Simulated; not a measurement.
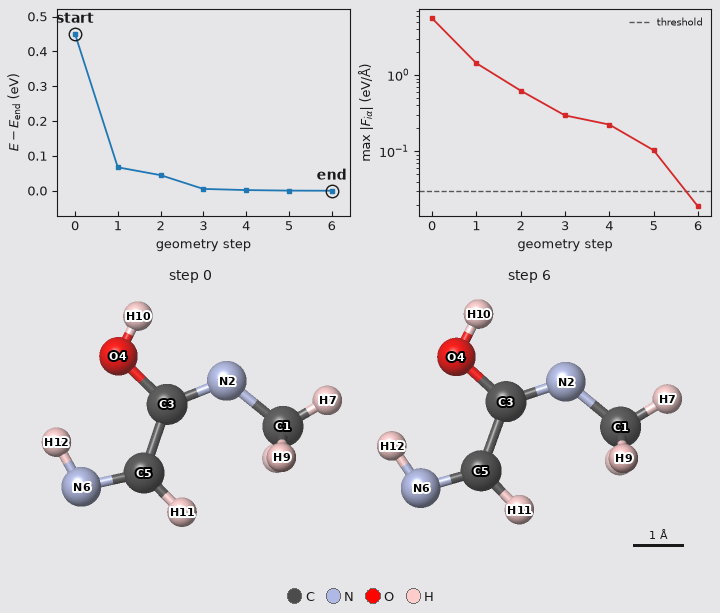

First and last geometry of a relaxation of C$_{3}$H$_{6}$N$_{2}$O (coarse preliminary run), with the history of the run. The picture is a ball-and-stick view, seen at a tilt.

The start comes from a force field.

Theory: RKS PBE-D4/def2-SVP.

Input file:
```yaml
crystal:
  periodic: [false, false, false]
  atoms:
    - {symbol: C, position_ang: [0.467700, -1.675800, 0.750300]}
    - {symbol: N, position_ang: [1.080400, -0.422600, 0.280900]}
    - {symbol: C, position_ang: [0.320800, 0.518400, -0.207300]}
    - {symbol: O, position_ang: [1.020900, 1.647100, -0.621300]}
    - {symbol: C, position_ang: [-1.140900, 0.566600, -0.382300]}
    - {symbol: N, position_ang: [-1.729700, 1.627600, -0.870700]}
    - {symbol: H, position_ang: [1.199600, -2.328300, 1.117700]}
    - {symbol: H, position_ang: [-0.073000, -2.113200, -0.085300]}
    - {symbol: H, position_ang: [-0.268300, -1.406500, 1.603800]}
    - {symbol: H, position_ang: [1.904400, 1.523200, -0.451200]}
    - {symbol: H, position_ang: [-1.725700, -0.305900, -0.020400]}
    - {symbol: H, position_ang: [-0.979200, 2.314300, -1.080100]}
basis:
  gaussian: {orbitals: def2-SVP}
hamiltonian: {xc: pbe, dispersion: d4}
relax: {f_tol: 0.03, max_steps: 200}
```

Launched with:
```bash
dft run in.yaml --threads 4 --pin off --events-out ev --progress --plain --max-ram 10444MiB
```

**What do the curves and the structures tell?**

It converged. After 6 geometry steps the energy has fallen by 0.450 eV. The largest force component goes from 5.6 to 0.019 eV/Å. The atom that moves furthest after the best rigid fit is H12 (0.11 Å). Largest moves by element: H 0.11 Å, C 0.06 Å, N 0.03 Å, O 0.03 Å. Near-neighbour distances that change, for instance: O4–H10 0.908 → 0.982 Å, C1–H7 1.047 → 1.108 Å, C1–H9 1.159 → 1.114 Å, C3–O4 1.391 → 1.358 Å. Among the angles between lasting bonds that change: N2–C3–O4 113.8° → 119.5°, N2–C1–H8 107.7° → 112.9°, C3–C5–N6 121.2° → 125.9°. The run took 10 s on 4 threads of Arm Neoverse V1, on a shared host.

```csv
step,"E − E(0), eV","largest force component, eV/Å"
0,0.0000,5.5571
1,-0.3830,1.4301
2,-0.4055,0.6253
3,-0.4451,0.2958
4,-0.4484,0.2245
5,-0.4499,0.1035
6,-0.4503,0.0190
```
